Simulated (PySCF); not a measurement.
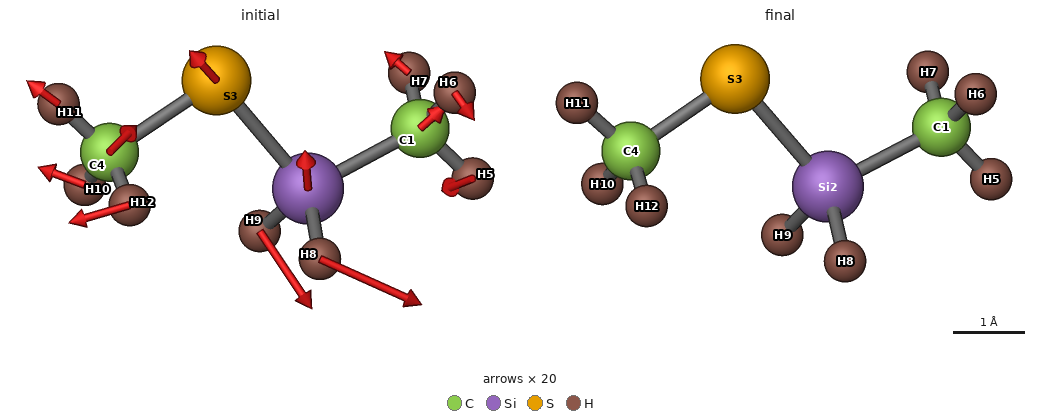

The structure of C2H8SSi before (left) and after (right) a relaxation, at one scale. The red arrows give the displacements, 20 times their true length.

A ball-and-stick model, seen at a tilt.

The start comes from GFN2-xTB. Its atoms were then displaced at random by about 0.01 Å.

The calculation used PBE0-D3(BJ)/def2-SVP geometry optimisation, gas phase in PySCF 2.14.0, density-fitted response routines. 

Describe what moved and what it gained.

The atom that moves furthest after the best rigid fit is H8 (0.080 Å). By element the largest moves are H 0.080 Å, C 0.038 Å, S 0.037 Å, Si 0.036 Å. Near-neighbour distances that change, for instance: C4–H11 1.058 → 1.099 Å, S3–C4 1.862 → 1.822 Å, C4–H12 1.071 → 1.100 Å, Si2–H8 1.472 → 1.498 Å. Bond angles that change, for instance: H11–C4–H12 112.9° → 108.6°, S3–C4–H10 107.2° → 111.4°, S3–Si2–H8 106.6° → 110.3°. After 8 geometry steps the energy has fallen by 3.07 kcal/mol. Cost: 53 s on 1 thread of Arm Neoverse N1, with other jobs on the host.
